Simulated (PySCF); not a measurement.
Geometry relaxation, with input and output: Ga$_{2}$AsH$_{4}$

System: Ga$_{2}$AsH$_{4}$, multiplicity 2.
Method: PBE0-D3(BJ)/def2-SVP geometry optimisation, gas phase (PySCF 2.14.0).

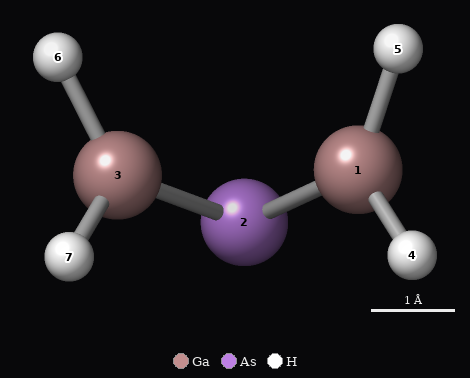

The starting structure (ball-and-stick view, seen at a tilt; atoms are numbered from 1 in the order of the input). Sticks mark near contacts. Bond lengths as drawn: As–Ga 2.40 to 2.43 Å and Ga–H 1.60 to 1.61 Å.

### Input file
```
{"job": {"xc": "PBE0", "basis": "def2-SVP", "d3": "d3bj", "grid": 2, "kind": "geom", "shake": 0.01}, "charge": 0, "multiplicity": 2}
Ga    -1.032890    -0.901071    -0.534967
As     1.282471    -1.202414    -1.108997
Ga     1.207945     0.712644     0.382737
H     -2.100143    -0.091472    -1.431270
H     -1.819945    -1.477231     0.728476
H      1.469679     0.679771     1.971684
H      1.023502     2.245770    -0.030511
```

The first line tells a small driver script what to run in PySCF; the rest is the geometry in Å.

Run on 1 CPU thread, shared host.

Command:
```bash
OMP_NUM_THREADS=1 python <driver script> task.json out
```

### Output
```
step   0  E = -6086.41239752  max force = 0.023134
step   1  E = -6086.42166073  max force = 0.006337
step   2  E = -6086.42265028  max force = 0.005999
step   3  E = -6086.42364893  max force = 0.002605
step   4  E = -6086.42394936  max force = 0.001804
step   5  E = -6086.42416010  max force = 0.001277
step   6  E = -6086.42422318  max force = 0.000798
step   7  E = -6086.42423797  max force = 0.000320
optimisation converged
```

### Trajectory as extended XYZ (Å, eV, eV/Å), 8 frames, from step=0 to step=7
```
7
Properties=species:S:1:pos:R:3:forces:R:3 step=0 energy=-165619.71723
Ga   -1.0329   -0.9011   -0.5350   -1.1896  -0.1514  -0.2247
As    1.2825   -1.2024   -1.1090   -0.3055   0.3841   0.3700
Ga    1.2080    0.7126    0.3827    0.6106   0.7223   0.6424
H    -2.1001   -0.0915   -1.4313    0.5373  -0.1375  -0.0116
H    -1.8199   -1.4772    0.7285    0.4504  -0.0719  -0.0500
H     1.4697    0.6798    1.9717   -0.0508  -0.3857  -0.4238
H     1.0235    2.2458   -0.0305   -0.0524  -0.3598  -0.3023
7
Properties=species:S:1:pos:R:3:forces:R:3 step=1 energy=-165619.96929
Ga   -1.1299   -0.9164   -0.5464   -0.3259  -0.0827   0.0460
As    1.2007   -1.1003   -1.0113    0.0196  -0.0242  -0.0299
Ga    1.2595    0.7962    0.4332    0.1321   0.2413   0.1373
H    -2.0832   -0.1372   -1.5098    0.0005   0.0581  -0.1982
H    -1.7922   -1.5475    0.7296    0.0895  -0.1143   0.0650
H     1.5092    0.6078    1.9644    0.0718  -0.1217   0.1351
H     1.0665    2.2635   -0.0825    0.0123   0.0436  -0.1553
7
Properties=species:S:1:pos:R:3:forces:R:3 step=2 energy=-165619.99622
Ga   -1.1574   -0.9204   -0.5414   -0.3085  -0.0558  -0.0461
As    1.1828   -1.0858   -1.0000   -0.0298   0.0381   0.0290
Ga    1.2672    0.8183    0.4468    0.1538   0.1852   0.1747
H    -2.0957   -0.1535   -1.5484    0.0697  -0.0279  -0.0330
H    -1.8069   -1.5819    0.7316    0.0811  -0.0421  -0.0110
H     1.5472    0.6027    1.9823    0.0184  -0.0483  -0.0458
H     1.0935    2.2866   -0.0937    0.0154  -0.0492  -0.0679
7
Properties=species:S:1:pos:R:3:forces:R:3 step=3 energy=-165620.02339
Ga   -1.2186   -0.9307   -0.5380   -0.0680  -0.0663  -0.1178
As    1.1388   -1.0459   -0.9678   -0.0777   0.0887   0.0815
Ga    1.2895    0.8643    0.4788    0.1340   0.0023   0.0456
H    -2.1162   -0.1979   -1.6075    0.0163  -0.0362   0.0659
H    -1.8377   -1.6476    0.7183    0.0102   0.0159  -0.0273
H     1.6185    0.6039    1.9990   -0.0195   0.0366  -0.0660
H     1.1563    2.3199   -0.1058    0.0048  -0.0411   0.0181
7
Properties=species:S:1:pos:R:3:forces:R:3 step=4 energy=-165620.03157
Ga   -1.2500   -0.9418   -0.5455    0.0300  -0.0498  -0.0928
As    1.1138   -1.0207   -0.9464   -0.0596   0.0583   0.0557
Ga    1.3098    0.8854    0.4959    0.0813  -0.0451  -0.0075
H    -2.1378   -0.2245   -1.6289   -0.0208  -0.0203   0.0546
H    -1.8547   -1.6824    0.7014   -0.0231   0.0137  -0.0143
H     1.6537    0.6175    2.0081   -0.0141   0.0481  -0.0261
H     1.1958    2.3325   -0.1074    0.0063  -0.0048   0.0304
7
Properties=species:S:1:pos:R:3:forces:R:3 step=5 energy=-165620.03730
Ga   -1.2782   -0.9576   -0.5608    0.0657  -0.0197  -0.0286
As    1.0894   -0.9954   -0.9244   -0.0211   0.0096   0.0106
Ga    1.3363    0.9033    0.5123    0.0121  -0.0388  -0.0310
H    -2.1726   -0.2537   -1.6430   -0.0344  -0.0037   0.0195
H    -1.8743   -1.7195    0.6762   -0.0341   0.0006  -0.0049
H     1.6877    0.6444    2.0210   -0.0006   0.0325   0.0106
H     1.2424    2.3446   -0.1042    0.0125   0.0194   0.0239
7
Properties=species:S:1:pos:R:3:forces:R:3 step=6 energy=-165620.03902
Ga   -1.2890   -0.9670   -0.5707    0.0410  -0.0052   0.0093
As    1.0795   -0.9850   -0.9154   -0.0004  -0.0062  -0.0063
Ga    1.3502    0.9101    0.5192   -0.0151  -0.0122  -0.0255
H    -2.1963   -0.2689   -1.6452   -0.0192   0.0027   0.0012
H    -1.8869   -1.7399    0.6593   -0.0219  -0.0052  -0.0041
H     1.7029    0.6649    2.0295    0.0025   0.0111   0.0133
H     1.2702    2.3518   -0.0994    0.0130   0.0151   0.0121
7
Properties=species:S:1:pos:R:3:forces:R:3 step=7 energy=-165620.03942
Ga   -1.2904   -0.9705   -0.5733    0.0142  -0.0035   0.0164
As    1.0780   -0.9831   -0.9143    0.0028  -0.0031  -0.0050
Ga    1.3535    0.9120    0.5199   -0.0131   0.0027  -0.0152
H    -2.2055   -0.2733   -1.6427   -0.0040   0.0041  -0.0019
H    -1.8928   -1.7485    0.6520   -0.0084  -0.0050  -0.0044
H     1.7054    0.6739    2.0322   -0.0008  -0.0005   0.0059
H     1.2822    2.3557   -0.0965    0.0093   0.0054   0.0043
```

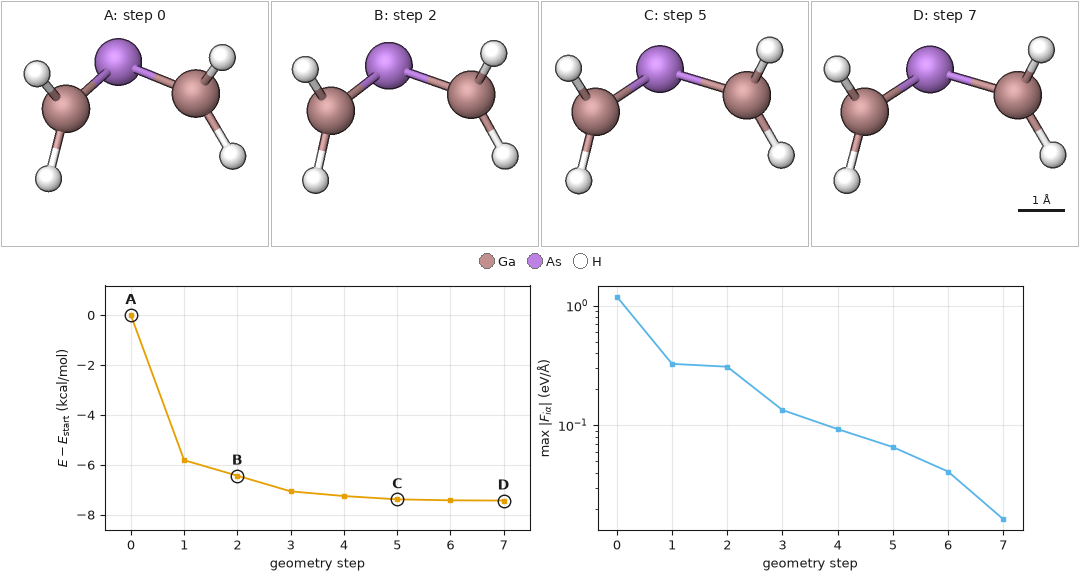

Frames of the relaxation (ball-and-stick view, seen at a tilt) above the curves, on which the letters mark them (steps are counted from 0).

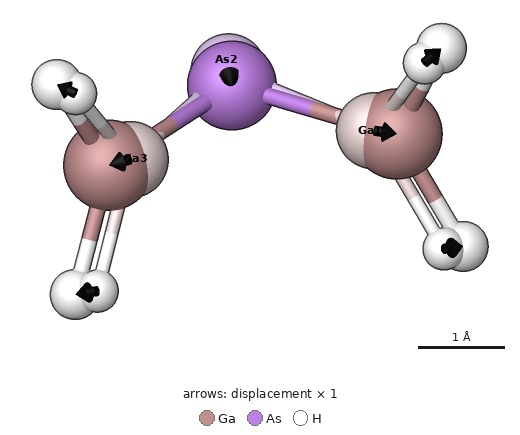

Start (faint) and end (solid) with the displacements as black arrows, at true length (ball-and-stick view, seen at a tilt). The two geometries are laid on each other by the best rigid fit. The atom that moves furthest after the best rigid fit is As2 (0.36 Å). By element the largest moves are As 0.36 Å, H 0.30 Å, Ga 0.28 Å. Distances before and after: Ga1–H4 1.612 → 1.571 Å, As2–Ga3 2.429 → 2.393 Å, Ga1–H5 1.596 → 1.572 Å, Ga1–As2 2.404 → 2.393 Å. Among the angles that change: Ga1–As2–Ga3 74.0° → 91.4°, H4–Ga1–H5 107.2° → 121.8°, As2–Ga1–H5 128.2° → 119.2°. Over 7 geometry steps the energy falls by 7.43 kcal/mol. The largest force component goes from 1.2 to 0.016 eV/Å. (Atoms are counted from 1 in the order of the input.)

### Results in brief

- outcome: converged
- total energy: −6086.424238 hartree
- ⟨S²⟩: 0.755
- dipole moment: 0.41 D
- point group: C2
- wall time: 3.3 min
- peak memory: 0.54 GiB

Hardware: one thread of Arm Neoverse N1. The machine was shared with other jobs.
